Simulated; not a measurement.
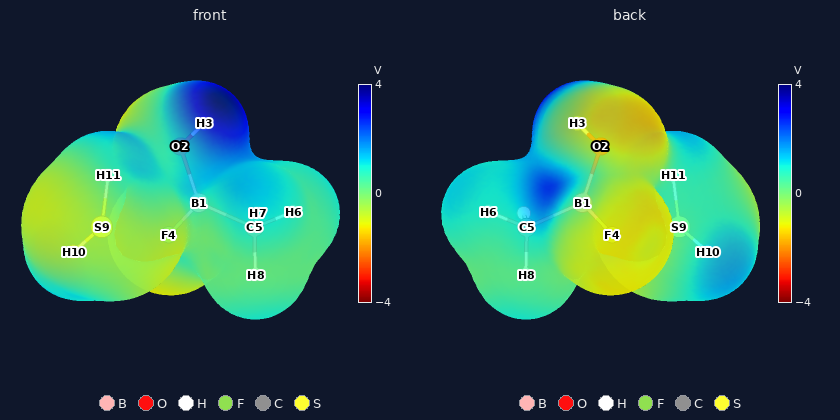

CH$_{4}$BFO···H$_{2}$S. The electrostatic potential painted on the density surface at 0.004 e/bohr³, seen from the front and from behind; the colour scale runs from red (negative) to blue (positive).

Not at a stationary point (largest force 1.1 eV/Å).

All numbers below come from RHF/def2-SVP.

```xyz
11

B    -0.1698   -0.1994    0.2192
O    -0.3322   -0.5266    1.5473
H    -1.2284   -0.6810    1.7985
F     1.0868   -0.0813   -0.1754
C    -1.3580   -0.0978   -0.8124
H    -1.7018   -1.1044   -1.0757
H    -2.2122    0.4379   -0.3928
H    -1.0534    0.4040   -1.7311
S     0.0631    2.6939    1.3094
H     1.3594    2.6019    1.0008
H     0.0768    1.5811    2.1070
```

Question: Which sites attract a positive test charge, and which a negative one?

Answer: A positive charge is drawn to the negative regions and a negative charge to the positive ones. The most negative region (about −1.6 V, or −37 kcal/mol for a unit charge) lies over O2, the most positive (about +3.8 V, or +88 kcal/mol for a unit charge) over H3. O2 is a likely acceptor of a hydrogen bond.

Run time: the run behind this (11 atoms in its input) took 30 s of wall time on 2 threads of Arm Neoverse V2, with a peak memory of 0.2 GiB. The command was `dft run input.yaml --threads 2 --pin off --max-ram 3072MiB --backend cpu --events-out ev --progress --plain --runs-dir out`. The host was shared with other jobs. The program was a development build.
